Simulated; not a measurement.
# Interface layers in Al/LiF/Pt, part 8 of 8

Aim: how does a layer inserted at one face change the conductance of Al/LiF/Pt? The lower electrode is Al fcc(111), the upper one Pt fcc(111); the barrier is LiF rock salt(111) (Li and Li faces). In the first transport cell, after relaxation, the nearest pair of electrode and barrier is Al–Li at 2.71 Å, along the normal, at the lower face and Pt–Li at 2.42 Å, along the normal, at the upper one. Added layers are forced onto the same net, whatever their own spacing. All share a net of side 2.857 Å, which strains the lower electrode by +0.0 %, the upper one by +1.8 % and the barrier by -0.7 %, against typed lattice constants near PBE's. The first steps treat the bulk electrodes alone.

PBE DFT, plane waves, PAW files (the session's first sound run).

So far, transmission at the Fermi level (a spin, zone mean): step 5 (the open system: T(E), inserted clean, atomic planes in the barrier 9) 1.0e-6; step 6 (conductance on a fine mesh, inserted clean, atomic planes in the barrier 9) 9.7e-7; step 11 (the open system: T(E), inserted 1 monolayer of Pd at the left face, gap between …) 5.1e-7.

### Step 12. Conductance, inserted 1 monolayer of Pd at the left face, gap between the electrodes 16.25 Å

Level of this step: PBE DFT, plane waves, PAW files; ballistic transmission by layer matching between semi-infinite leads.

The conductance of the changed junction, on the mesh and energies of the first conductance run.

The input, input.yaml:

```yaml
crystal:
  lattice:
    - [2.857, 0.0, 0.0]
    - [-1.4285, 2.4742345786, 0.0]
    - [0.0, 0.0, 62.3073011427]
  atoms:
    - { symbol: Al, position: [0.66666667, 0.33333333, 0.1123463843] }
    - { symbol: Al, position: [0.0, 0.0, 0.1497010982] }
    - { symbol: Al, position: [0.33333333, 0.66666667, 0.187055812] }
    - { symbol: Al, position: [0.66666667, 0.33333333, 0.2244105259] }
    - { symbol: Al, position: [0.0, 0.0, 0.2617652397] }
    - { symbol: Al, position: [0.33333333, 0.66666667, 0.2991199536] }
    - { symbol: Al, position: [0.66666667, 0.33333333, 0.3364746674] }
    - { symbol: Al, position: [0.0, 0.0, 0.3735321939] }
    - { symbol: Pd, position: [0.33333333, 0.66666667, 0.4046884292] }
    - { symbol: Li, position: [0.33333333, 0.66666667, 0.4445856057] }
    - { symbol: F, position: [0.66666667, 0.33333333, 0.463133406] }
    - { symbol: Li, position: [0.0, 0.0, 0.4822064789] }
    - { symbol: F, position: [0.33333333, 0.66666667, 0.5009566908] }
    - { symbol: Li, position: [0.66666667, 0.33333333, 0.5199853072] }
    - { symbol: F, position: [0.0, 0.0, 0.5387425195] }
    - { symbol: Li, position: [0.33333333, 0.66666667, 0.5577748573] }
    - { symbol: F, position: [0.66666667, 0.33333333, 0.5765915996] }
    - { symbol: Li, position: [0.0, 0.0, 0.595272259] }
    - { symbol: Pt, position: [0.0, 0.0, 0.6343106858] }
    - { symbol: Pt, position: [0.33333333, 0.66666667, 0.6710586134] }
    - { symbol: Pt, position: [0.66666667, 0.33333333, 0.7071577804] }
    - { symbol: Pt, position: [0.0, 0.0, 0.7432569475] }
    - { symbol: Pt, position: [0.33333333, 0.66666667, 0.7793561145] }
    - { symbol: Pt, position: [0.66666667, 0.33333333, 0.8154552816] }
    - { symbol: Pt, position: [0.0, 0.0, 0.8515544486] }
    - { symbol: Pt, position: [0.33333333, 0.66666667, 0.8876536157] }
kpoints:
  mp_grid: { grid: [12, 12, 1] }
scf:
  occupations: { method: fermi_dirac, width: 0.1 }
  max_iter: 150
hamiltonian:
  xc: pbe
output:
  transmission:
    kmesh: [30, 30]
    e_range: [-0.26, 0.27]
    de: 0.0375
    leads: [[3, 4], [22, 23]]
```

Started as:

```sh
$ dft run input.yaml --threads 4 --pin off --max-ram 12288MiB --backend cpu --events-out ev --progress --plain --runs-dir out
```

Numbers of over 12 decimals in the logs are rounded to 6 here.

What it wrote:

```text
[...]
Crystal: 26 atoms, lattice volume = 440.443 Å³
Basis set: ecut = 420 eV, 8657 PW (Γ)
Bands: 141, of which v1, the nominal top of the filled ones, is band 115 counted from 1 (114 counted from 0)
Symmetry: 6 space group operations
[...]
k-points: 19 of 144 (time reversal used)
[...]
channels       : 1.341111e0 a spin
[...]
slowest decay  : 0.0521 /Å at (0.3333, 0.3000)
[...]
filled         : 30.3 meV over the level at which it is neutral
    channels       : 1.936667e0 a spin
[...]
slowest decay  : 0.0662 /Å at (0.3333, 0.3000)
  junction   : crystal 0 to crystal 1, 14.45 to 46.74 Å
    transmission   : 4.141198e-7 a spin
[...]
resistance     : 2.1629e3 Ω µm² beyond half of each lead's own
[key lines of the parts left out:]
SCF converged after 11 iterations
Free energy (F): -115726.420778 eV
Fermi energy:    9.618075 eV
```

Run time: 2.5 min. Hardware: 4 threads of Arm Neoverse V1, shared host; peak memory 2 GiB.

G = 4.6e8 S/m² (1/G = 2163 Ω µm²), 0.43 times the clean junction. The largest error estimate is 8.3 %, from the mesh across the current. In the worse lead the potential repeats within 18 meV, which the program lets pass, though it still puts 8.2 % of error on the junction's conductance through them.

### Step 13. The runs side by side

This step: Conductance with and without an inserted layer.

No new run: the results side by side.

Ladder, by row:

```
                             level        run  G (S/m²)  resistance beyond half of each lead's own (Ω µm²)  core seconds
                             clean  converged    1.08e9                                              925.1         487.2
2 monolayer of Co at the left face  converged    4.79e8                                               2086          1586
1 monolayer of Pd at the left face  converged    4.62e8                                               2163         543.3
```

### Step 14. A check of the settings

This step: PBE DFT, plane waves, PAW files; ballistic transmission by layer matching between semi-infinite leads; changed: output.transmission.kpoints = null, output.transmission.kmesh = [8, 8, 1].

System of this step: Al/LiF/Pt. The cell holds 25 atoms: 8 Al, 5 Li, 4 F and 8 Pt. Cell: a = 2.857 Å, b = 2.857 Å, c = 60.623 Å, α = 90.0°, β = 90.0°, γ = 120.0°. Regions: left electrode, 8 atoms (8 Al); barrier, 9 atoms (5 Li and 4 F); right electrode, 8 atoms (8 Pt). Vacuum lies along c.

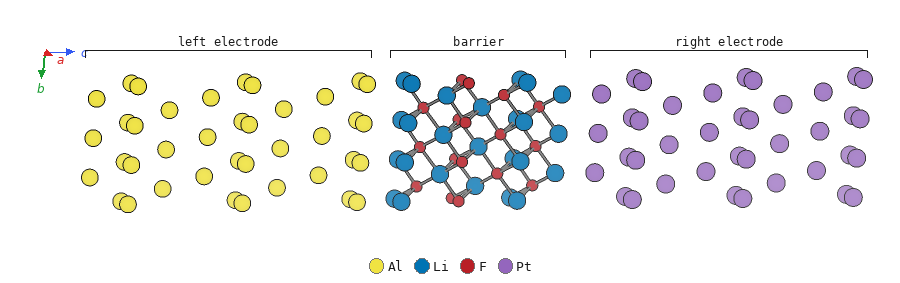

The cell of this step (aluminium yellow, lithium blue, fluorine red, platinum purple). Bonds to atoms that aren't drawn are left out. 1×3×1 cells are drawn. Some periodic images of atoms are drawn too.

This run repeats an earlier one, its twin (the spectrum run, 9 atomic planes between the electrodes, clean), with one setting changed (output.transmission.kmesh; files written aside). The setting was drawn as a possible misstep, on purpose. Where the input is shown as a difference, that is against the step before, not the twin.

The input, input.yaml:

```yaml
crystal:
  lattice:
    - [2.857, 0.0, 0.0]
    - [-1.4285, 2.4742345786, 0.0]
    - [0.0, 0.0, 60.6231760268]
  atoms:
    - { symbol: Al, position: [0.66666667, 0.33333333, 0.1154673915] }
    - { symbol: Al, position: [0.0, 0.0, 0.1538598275] }
    - { symbol: Al, position: [0.33333333, 0.66666667, 0.1922522635] }
    - { symbol: Al, position: [0.66666667, 0.33333333, 0.2306446995] }
    - { symbol: Al, position: [0.0, 0.0, 0.2690371355] }
    - { symbol: Al, position: [0.33333333, 0.66666667, 0.3074295715] }
    - { symbol: Al, position: [0.66666667, 0.33333333, 0.3458220074] }
    - { symbol: Al, position: [0.0, 0.0, 0.384595876] }
    - { symbol: Li, position: [0.0, 0.0, 0.4293115667] }
    - { symbol: F, position: [0.33333333, 0.66666667, 0.4480204992] }
    - { symbol: Li, position: [0.66666667, 0.33333333, 0.4681804849] }
    - { symbol: F, position: [0.0, 0.0, 0.4869531659] }
    - { symbol: Li, position: [0.33333333, 0.66666667, 0.5070315457] }
    - { symbol: F, position: [0.66666667, 0.33333333, 0.5258160853] }
    - { symbol: Li, position: [0.0, 0.0, 0.5458532112] }
    - { symbol: F, position: [0.33333333, 0.66666667, 0.5645471547] }
    - { symbol: Li, position: [0.66666667, 0.33333333, 0.5842153256] }
    - { symbol: Pt, position: [0.66666667, 0.33333333, 0.624112051] }
    - { symbol: Pt, position: [0.0, 0.0, 0.6619205496] }
    - { symbol: Pt, position: [0.33333333, 0.66666667, 0.6990225594] }
    - { symbol: Pt, position: [0.66666667, 0.33333333, 0.7361245692] }
    - { symbol: Pt, position: [0.0, 0.0, 0.773226579] }
    - { symbol: Pt, position: [0.33333333, 0.66666667, 0.8103285889] }
    - { symbol: Pt, position: [0.66666667, 0.33333333, 0.8474305987] }
    - { symbol: Pt, position: [0.0, 0.0, 0.8845326085] }
kpoints:
  mp_grid: { grid: [12, 12, 1] }
scf:
  occupations: { method: fermi_dirac, width: 0.1 }
  max_iter: 150
hamiltonian:
  xc: pbe
output:
  transmission:
    kmesh: [8, 8, 1]
    e_range: [-4, 2]
    de: 0.1
    leads: [[3, 4], [21, 22]]
  dos: { projected: true, e_range: [-6, 5], de: 0.05 }
  write_potential: true
  write_density: true
  volumetric_format: npy
```

What it wrote:

```text
Error: YAML parse error: error: line 41 column 5: invalid length 3, expected a tuple of size 2
  --> <input>:41:5
   |
39 | output:
40 |   transmission:
41 |     kmesh: [8, 8, 1]
   |     ^ invalid length 3, expected a tuple of size 2
42 |     e_range: [-4, 2]
43 |     de: 0.1
   |
```

Run time: 0.03 s. Hardware: 4 threads; peak memory 0.022 GiB.

The program refused the input before any cycle.

The program's message: “Error: YAML parse error: error: line 41 column 5: invalid length 3, expected a tuple of size 2”

The change that led to it: output.transmission.kmesh = [8, 8, 1].

### Step 15. What came out

```json
{
 "conductance, clean": "1.1e9 S/m²",
 "conductance, 2 monolayer of Co at the left face": "4.8e8 S/m²",
 "conductance, 1 monolayer of Pd at the left face": "4.6e8 S/m²"
}
```

What this shows: With 2 monolayer of Co at the left face the conductance is 0.44 times that of the clean junction. With 1 monolayer of Pd at the left face the conductance is 0.43 times that of the clean junction. The program's largest error estimate on these conductances is 18 %, from the leads' potential steps. No spin-orbit coupling, phonons, disorder or image charges enter; the interfaces are ordered, one cell wide and lattice-matched by strain. Semilocal gaps are too small, which can bring a band edge of the barrier nearer to the Fermi level than it is.

[Logs are printed without paths, hosts, clocks, repeated set-up lines and the standing remarks that a program may print on its own settings, such as how far it seeks lower states.]

[Hosts, paths, dates, database ids (printed as entryN), source tags and the programs' standing remarks are cut or masked in the printed files.]
